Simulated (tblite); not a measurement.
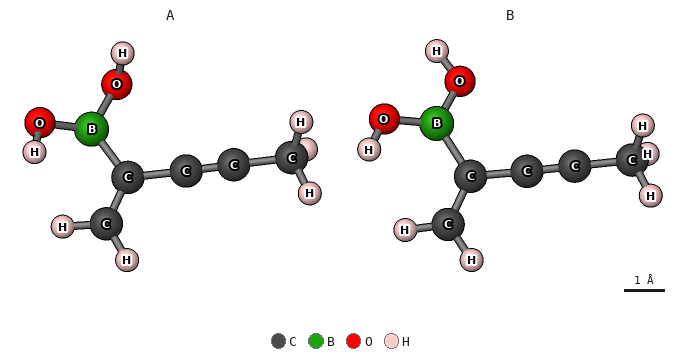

Two geometries of C₅H₇BO₂, drawn at one scale. One is the start of a relaxation, the other its converged end. Style: ball-and-stick. Shown at a tilt.

Level of theory: GFN2-xTB geometry optimisation, gas phase (tblite 0.8.0). 

Which one is relaxed?

Answer. Structure B is the relaxed one. The atom that moves furthest after the best rigid fit is an H atom (0.74 Å). By element the largest moves are H 0.74 Å, O 0.35 Å, B 0.30 Å, C 0.13 Å. Some distances before and after: B–O 1.464 → 1.347 Å, B–O 1.454 → 1.363 Å, C–C 1.470 → 1.417 Å, B–C 1.554 → 1.589 Å. Bond angles that change, for instance: B–O–H 109.2° → 116.1°, H–C–H 113.6° → 108.9°, C–C–H 126.6° → 121.9°. Groups turn about B–O by about 65°. Over 76 geometry steps the energy falls by 1.040 eV. The run took 0.41 s on 1 thread of Arm Neoverse V1 (shared host).
